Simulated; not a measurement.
```sh
dft run in.yaml --threads 2 --pin off --events-out ev --progress --plain --max-ram 4352MiB
```

```yaml
crystal:
  periodic: [false, false, false]
  atoms:
    - {symbol: F, position_ang: [0.518692, 0.883089, -1.614235]}
    - {symbol: C, position_ang: [-0.077746, 0.640751, -0.351758]}
    - {symbol: Si, position_ang: [-0.327831, -1.280537, 0.014356]}
    - {symbol: F, position_ang: [-0.812471, -1.013157, 1.622888]}
    - {symbol: H, position_ang: [-1.042325, 1.166475, -0.361984]}
    - {symbol: H, position_ang: [0.560947, 1.133979, 0.393851]}
    - {symbol: H, position_ang: [1.180733, -1.530600, 0.296873]}
basis:
  gaussian: {orbitals: "def2-TZVPPD.json"}
total_charge: -1
correlation: {method: ccsd_t}
```

Describe the molecule in this file.

Formula CH3F2Si(-). Its SMILES string is `FC[SiH-]F`. It has no ring. Among its groups: C–F bond, Si–H bond. The point group is C1. Coordination: 1 C tetrahedral; 1 Si trigonal pyramidal.

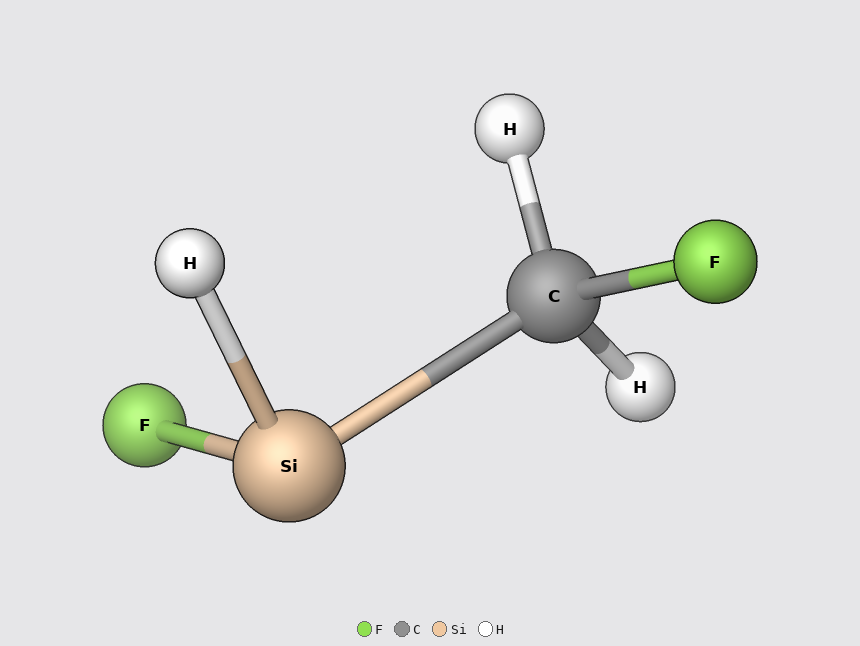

Run time: the CCSD(T)/def2-TZVPPD run behind this (7 atoms in its input) needed 2.4 min of wall time on 2 threads of Arm Neoverse V1. The host was shared with other jobs. The program was a development build.
